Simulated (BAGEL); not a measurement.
# One shape, several levels: triplet C4H9NO

Aim: a comparison of 4 runs (UHF/STO-3G, UHF/3-21G, ROHF/6-31G*, UHF/6-31G*) of triplet C4H9NO. 

Program for the calculation: BAGEL 1.2.2.

## (1) The molecule

C4H9NO: 15 atoms, total charge 0, spin state triplet. SMILES of the parent species: `CC(C)C(N)=O`. The shape is that of a PBE0-D4/def2-TZVP optimisation. This is one conformer, not always the lowest. That shape belongs to the parent species and isn't relaxed for this state.

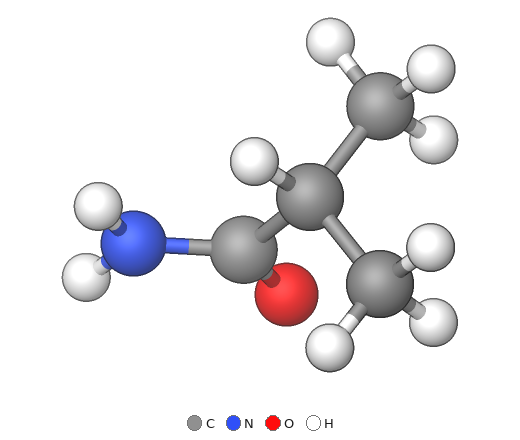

Viewed from a chosen angle; carbon grey, nitrogen blue, oxygen red, hydrogen white.

## (2) The energy at UHF/STO-3G (density fitting with cc-pvqz-jkfit) (run 1)

The input, input.json:

```json
{ "bagel" : [

{
  "title" : "molecule",
  "basis" : "sto-3g",
  "df_basis" : "cc-pvqz-jkfit",
  "angstrom" : true,
  "geometry" : [
    { "atom" : "C", "xyz" : [   -0.886460,   -1.357010,   -0.008470 ] },
    { "atom" : "C", "xyz" : [    0.152860,   -0.266160,   -0.234370 ] },
    { "atom" : "C", "xyz" : [   -0.079560,    0.457610,   -1.554600 ] },
    { "atom" : "C", "xyz" : [    0.073040,    0.738840,    0.904030 ] },
    { "atom" : "N", "xyz" : [    1.195520,    0.871210,    1.652710 ] },
    { "atom" : "O", "xyz" : [   -0.932250,    1.380650,    1.127590 ] },
    { "atom" : "H", "xyz" : [   -0.703740,   -1.901350,    0.921020 ] },
    { "atom" : "H", "xyz" : [   -0.871810,   -2.074040,   -0.832480 ] },
    { "atom" : "H", "xyz" : [   -1.881810,   -0.912820,    0.049390 ] },
    { "atom" : "H", "xyz" : [    1.150520,   -0.720400,   -0.246730 ] },
    { "atom" : "H", "xyz" : [   -0.062300,   -0.250830,   -2.385950 ] },
    { "atom" : "H", "xyz" : [    0.684080,    1.217250,   -1.737480 ] },
    { "atom" : "H", "xyz" : [   -1.052270,    0.952510,   -1.538420 ] },
    { "atom" : "H", "xyz" : [    1.189140,    1.524130,    2.417280 ] },
    { "atom" : "H", "xyz" : [    2.025040,    0.340410,    1.466470 ] }
  ]
},
{ "title" : "uhf", "nopen" : 2 },
{ "title" : "print", "file" : "orbitals.molden", "orbitals" : true }

]}
```

Command:

```
$ BAGEL_NUM_THREADS=1 BAGEL input.json > input.out
```

What it wrote:

```text
* using 1 threads per process

  ===============================================================
  ===============================================================

  *** Geometry ***

  { "atom" : "C", "xyz" : [     -1.675167,     -2.564377,     -0.016006 ] },
  { "atom" : "C", "xyz" : [      0.288864,     -0.502970,     -0.442895 ] },
  { "atom" : "C", "xyz" : [     -0.150347,      0.864758,     -2.937768 ] },
  { "atom" : "C", "xyz" : [      0.138026,      1.396205,      1.708369 ] },
  { "atom" : "N", "xyz" : [      2.259205,      1.646348,      3.123169 ] },
  { "atom" : "O", "xyz" : [     -1.761697,      2.609050,      2.130836 ] },
[... 7 lines of this table left out ...]
  { "atom" : "H", "xyz" : [      2.247149,      2.880188,      4.567997 ] },
  { "atom" : "H", "xyz" : [      3.826771,      0.643282,      2.771227 ] },

  Number of auxiliary basis functions:     1095

  Since a DF basis is specified, we compute 2- and 3-index integrals:
    o Being stored without compression. Storage requirement is 0.013 GB

  Number of basis functions:       39
  Number of electrons      :       48

    * METHOD: MOLECULE                             1.25

  *** Open-shell HF ***

  === Nuclear Repulsion ===
   248.9705358727

      * DIIS with orbital gradients will be used.

  === UHF iteration (sto-3g) ===
      0       -282.10769263          0.02731044           0.18
      1       -282.26248851          0.01388155           0.18
      2       -282.30107054          0.00548817           0.18
      3       -282.30825168          0.00262430           0.18
      4       -282.31133999          0.00065521           0.18
      5       -282.31156915          0.00038081           0.18
[... 13 lines of this table left out ...]
     19       -282.31175275          0.00000001           0.18
     20       -282.31175275          0.00000001           0.18
    * SCF iteration converged.

    * S^2 (UHF) is 2.0047

    * Permanent dipole moment:
           (   -0.505931,     0.186311,    -0.048169) a.u.

    * METHOD: UHF                                  3.97

    * METHOD: PRINT                                0.00

  ===============================================================
```

Wall time 5.4 s (1 thread of Arm Neoverse V2, shared host); peak memory 0.12 GiB.

## (3) The energy at UHF/3-21G (density fitting with cc-pvqz-jkfit) (run 2)

The input, hf.json:

```json
{ "bagel" : [

{
  "title" : "molecule",
  "basis" : "3-21g",
  "df_basis" : "cc-pvqz-jkfit",
  "angstrom" : true,
  "geometry" : [
    { "atom" : "C", "xyz" : [      -0.886460,      -1.357010,      -0.008470 ] },
    { "atom" : "C", "xyz" : [       0.152860,      -0.266160,      -0.234370 ] },
    { "atom" : "C", "xyz" : [      -0.079560,       0.457610,      -1.554600 ] },
    { "atom" : "C", "xyz" : [       0.073040,       0.738840,       0.904030 ] },
    { "atom" : "N", "xyz" : [       1.195520,       0.871210,       1.652710 ] },
    { "atom" : "O", "xyz" : [      -0.932250,       1.380650,       1.127590 ] },
    { "atom" : "H", "xyz" : [      -0.703740,      -1.901350,       0.921020 ] },
    { "atom" : "H", "xyz" : [      -0.871810,      -2.074040,      -0.832480 ] },
    { "atom" : "H", "xyz" : [      -1.881810,      -0.912820,       0.049390 ] },
    { "atom" : "H", "xyz" : [       1.150520,      -0.720400,      -0.246730 ] },
    { "atom" : "H", "xyz" : [      -0.062300,      -0.250830,      -2.385950 ] },
    { "atom" : "H", "xyz" : [       0.684080,       1.217250,      -1.737480 ] },
    { "atom" : "H", "xyz" : [      -1.052270,       0.952510,      -1.538420 ] },
    { "atom" : "H", "xyz" : [       1.189140,       1.524130,       2.417280 ] },
    { "atom" : "H", "xyz" : [       2.025040,       0.340410,       1.466470 ] }
  ]
},

{ "title" : "uhf", "charge" : 0, "nopen" : 2 },

{ "title" : "print", "file" : "orbitals.molden", "orbitals" : true }

]}
```

Command:

```
$ BAGEL_NUM_THREADS=1 BAGEL hf.json > hf.out
```

What it wrote:

```text
* using 1 threads per process

  ===============================================================
  ===============================================================

  *** Geometry ***

  { "atom" : "C", "xyz" : [     -1.675167,     -2.564377,     -0.016006 ] },
  { "atom" : "C", "xyz" : [      0.288864,     -0.502970,     -0.442895 ] },
  { "atom" : "C", "xyz" : [     -0.150347,      0.864758,     -2.937768 ] },
  { "atom" : "C", "xyz" : [      0.138026,      1.396205,      1.708369 ] },
  { "atom" : "N", "xyz" : [      2.259205,      1.646348,      3.123169 ] },
  { "atom" : "O", "xyz" : [     -1.761697,      2.609050,      2.130836 ] },
[... 7 lines of this table left out ...]
  { "atom" : "H", "xyz" : [      2.247149,      2.880188,      4.567997 ] },
  { "atom" : "H", "xyz" : [      3.826771,      0.643282,      2.771227 ] },

  Number of auxiliary basis functions:     1095

  Since a DF basis is specified, we compute 2- and 3-index integrals:
    o Being stored without compression. Storage requirement is 0.045 GB

  Number of basis functions:       72
  Number of electrons      :       48

    * METHOD: MOLECULE                             1.27

  *** Open-shell HF ***

  === Nuclear Repulsion ===
   248.9705358727

      * DIIS with orbital gradients will be used.

  === UHF iteration (3-21g) ===
      0       -283.99854972          0.03961293           0.35
      1       -284.18715814          0.02418025           0.35
      2       -284.25107052          0.01393683           0.35
      3       -284.28163570          0.00409690           0.35
      4       -284.29259714          0.00209621           0.35
      5       -284.29611845          0.00086719           0.35
[... 19 lines of this table left out ...]
     25       -284.29700335          0.00000001           0.35
     26       -284.29700335          0.00000001           0.35
    * SCF iteration converged.

    * S^2 (UHF) is 2.0109

    * Permanent dipole moment:
           (   -0.732567,     0.267534,    -0.072512) a.u.

    * METHOD: UHF                                  9.75

    * METHOD: PRINT                                0.01

  ===============================================================
```

Wall time 11 s (1 thread of Arm Neoverse V2, shared host); peak memory 0.21 GiB.

## (4) A single-point energy at ROHF/6-31G(d) (density fitting with cc-pvqz-jkfit, spherical functions) (run 3)

The input, input.json:

```json
{ "bagel": [

{
  "title": "molecule",
  "basis": "6-31gs.json",
  "df_basis": "cc-pvqz-jkfit",
  "angstrom": true,
  "geometry": [
    { "atom": "C", "xyz": [   -0.886460,   -1.357010,   -0.008470 ] },
    { "atom": "C", "xyz": [    0.152860,   -0.266160,   -0.234370 ] },
    { "atom": "C", "xyz": [   -0.079560,    0.457610,   -1.554600 ] },
    { "atom": "C", "xyz": [    0.073040,    0.738840,    0.904030 ] },
    { "atom": "N", "xyz": [    1.195520,    0.871210,    1.652710 ] },
    { "atom": "O", "xyz": [   -0.932250,    1.380650,    1.127590 ] },
    { "atom": "H", "xyz": [   -0.703740,   -1.901350,    0.921020 ] },
    { "atom": "H", "xyz": [   -0.871810,   -2.074040,   -0.832480 ] },
    { "atom": "H", "xyz": [   -1.881810,   -0.912820,    0.049390 ] },
    { "atom": "H", "xyz": [    1.150520,   -0.720400,   -0.246730 ] },
    { "atom": "H", "xyz": [   -0.062300,   -0.250830,   -2.385950 ] },
    { "atom": "H", "xyz": [    0.684080,    1.217250,   -1.737480 ] },
    { "atom": "H", "xyz": [   -1.052270,    0.952510,   -1.538420 ] },
    { "atom": "H", "xyz": [    1.189140,    1.524130,    2.417280 ] },
    { "atom": "H", "xyz": [    2.025040,    0.340410,    1.466470 ] }
  ]
},
{
  "title": "rohf",
  "nopen": 2
},
{
  "title": "print",
  "file": "orbitals.molden",
  "orbitals": true
}

]}
```

The basis set 6-31G* is read from a file made from the Basis Set Exchange's data (not shown).

Command:

```
$ BAGEL_NUM_THREADS=1 BAGEL input.json > input.out
```

What it wrote:

```text
* using 1 threads per process

  ===============================================================
  ===============================================================

  *** Geometry ***

  { "atom" : "C", "xyz" : [     -1.675167,     -2.564377,     -0.016006 ] },
  { "atom" : "C", "xyz" : [      0.288864,     -0.502970,     -0.442895 ] },
  { "atom" : "C", "xyz" : [     -0.150347,      0.864758,     -2.937768 ] },
  { "atom" : "C", "xyz" : [      0.138026,      1.396205,      1.708369 ] },
  { "atom" : "N", "xyz" : [      2.259205,      1.646348,      3.123169 ] },
  { "atom" : "O", "xyz" : [     -1.761697,      2.609050,      2.130836 ] },
[... 7 lines of this table left out ...]
  { "atom" : "H", "xyz" : [      2.247149,      2.880188,      4.567997 ] },
  { "atom" : "H", "xyz" : [      3.826771,      0.643282,      2.771227 ] },

  Number of auxiliary basis functions:     1095

  Since a DF basis is specified, we compute 2- and 3-index integrals:
    o Being stored without compression. Storage requirement is 0.091 GB

  Number of basis functions:      102
  Number of electrons      :       48

    * METHOD: MOLECULE                             1.45

  *** Open-shell HF ***

  === Nuclear Repulsion ===
   248.9705358727

      * DIIS with orbital gradients will be used.

  === ROHF iteration (6-31gs.json) ===
      0       -285.44360973          0.03519171           0.54
      1       -285.67960817          0.02524796           0.52
      2       -285.76225389          0.01702920           0.52
      3       -285.83810319          0.00452368           0.53
      4       -285.85110342          0.00283804           0.52
      5       -285.86168982          0.00142735           0.53
[... 20 lines of this table left out ...]
     26       -285.86589391          0.00000001           0.52
     27       -285.86589391          0.00000001           0.52
    * SCF iteration converged.

    * S^2 (ROHF) is 2.0000

    * Permanent dipole moment:
           (   -0.674697,     0.214076,    -0.104567) a.u.

    * METHOD: ROHF                                15.20

    * METHOD: PRINT                                0.02

  ===============================================================
```

Run time: 17 s. Hardware: 1 thread of Arm Neoverse V2, shared host; peak memory 0.3 GiB.

## (5) A single-point energy at UHF/6-31G(d) (density fitting with cc-pvqz-jkfit, spherical functions) (run 4)

The input, hf.json:

```json
{ "bagel": [

{
  "title": "molecule",
  "basis": "6-31gs.json",
  "df_basis": "cc-pvqz-jkfit",
  "angstrom": true,
  "geometry": [
    { "atom": "C", "xyz": [      -0.886460,      -1.357010,      -0.008470 ] },
    { "atom": "C", "xyz": [       0.152860,      -0.266160,      -0.234370 ] },
    { "atom": "C", "xyz": [      -0.079560,       0.457610,      -1.554600 ] },
    { "atom": "C", "xyz": [       0.073040,       0.738840,       0.904030 ] },
    { "atom": "N", "xyz": [       1.195520,       0.871210,       1.652710 ] },
    { "atom": "O", "xyz": [      -0.932250,       1.380650,       1.127590 ] },
    { "atom": "H", "xyz": [      -0.703740,      -1.901350,       0.921020 ] },
    { "atom": "H", "xyz": [      -0.871810,      -2.074040,      -0.832480 ] },
    { "atom": "H", "xyz": [      -1.881810,      -0.912820,       0.049390 ] },
    { "atom": "H", "xyz": [       1.150520,      -0.720400,      -0.246730 ] },
    { "atom": "H", "xyz": [      -0.062300,      -0.250830,      -2.385950 ] },
    { "atom": "H", "xyz": [       0.684080,       1.217250,      -1.737480 ] },
    { "atom": "H", "xyz": [      -1.052270,       0.952510,      -1.538420 ] },
    { "atom": "H", "xyz": [       1.189140,       1.524130,       2.417280 ] },
    { "atom": "H", "xyz": [       2.025040,       0.340410,       1.466470 ] }
  ]
},

{ "title": "uhf", "nopen": 2 },

{ "title": "print", "file": "orbitals.molden", "orbitals": true }

]}
```

The basis set 6-31G* is read from a file made from the Basis Set Exchange's data (not shown).

Command:

```
$ BAGEL_NUM_THREADS=1 BAGEL hf.json > hf.out
```

What it wrote:

```text
* using 1 threads per process

  ===============================================================
  ===============================================================

  *** Geometry ***

  { "atom" : "C", "xyz" : [     -1.675167,     -2.564377,     -0.016006 ] },
  { "atom" : "C", "xyz" : [      0.288864,     -0.502970,     -0.442895 ] },
  { "atom" : "C", "xyz" : [     -0.150347,      0.864758,     -2.937768 ] },
  { "atom" : "C", "xyz" : [      0.138026,      1.396205,      1.708369 ] },
  { "atom" : "N", "xyz" : [      2.259205,      1.646348,      3.123169 ] },
  { "atom" : "O", "xyz" : [     -1.761697,      2.609050,      2.130836 ] },
[... 7 lines of this table left out ...]
  { "atom" : "H", "xyz" : [      2.247149,      2.880188,      4.567997 ] },
  { "atom" : "H", "xyz" : [      3.826771,      0.643282,      2.771227 ] },

  Number of auxiliary basis functions:     1095

  Since a DF basis is specified, we compute 2- and 3-index integrals:
    o Being stored without compression. Storage requirement is 0.091 GB

  Number of basis functions:      102
  Number of electrons      :       48

    * METHOD: MOLECULE                             1.44

  *** Open-shell HF ***

  === Nuclear Repulsion ===
   248.9705358727

      * DIIS with orbital gradients will be used.

  === UHF iteration (6-31gs.json) ===
      0       -285.44360973          0.03519171           0.53
      1       -285.69125057          0.02471505           0.51
      2       -285.78291023          0.01582395           0.52
      3       -285.84906879          0.00403630           0.52
      4       -285.86193444          0.00255560           0.52
      5       -285.87156221          0.00125505           0.52
[... 21 lines of this table left out ...]
     27       -285.87464750          0.00000001           0.53
     28       -285.87464750          0.00000001           0.52
    * SCF iteration converged.

    * S^2 (UHF) is 2.0156

    * Permanent dipole moment:
           (   -0.677296,     0.217907,    -0.101433) a.u.

    * METHOD: UHF                                 15.68

    * METHOD: PRINT                                0.02

  ===============================================================
```

It took 17 s on 1 thread of Arm Neoverse V2, shared host; peak memory 0.3 GiB.

## (6) All runs side by side

```tsv
run	level	energy (Eh)	dipole moment (D)	⟨S²⟩	wall time
1	UHF/STO-3G (density fitting with cc-pvqz-jkfit)	-282.311753	1.38	2.005	5.4 s
2	UHF/3-21G (density fitting with cc-pvqz-jkfit)	-284.297003	1.99	2.011	11 s
3	ROHF/6-31G* (density fitting with cc-pvqz-jkfit, spherical functions)	-285.865894	1.82	2.000	17 s
4	UHF/6-31G* (density fitting with cc-pvqz-jkfit, spherical functions)	-285.874647	1.83	2.016	17 s
```

## (7) Results

| quantity | value |
| --- | --- |
| run 4: total energy | -285.87465 Eh |
| run 4: dipole moment | 1.83 D |
| run 4: ⟨S²⟩ | 2.016 |

The dipole moment (its size) runs from 1.38 D (UHF/STO-3G) to 1.99 D (UHF/3-21G). In run 1 the basis is minimal, so the values are rough. All runs together took 51 s, the longest 17 s.
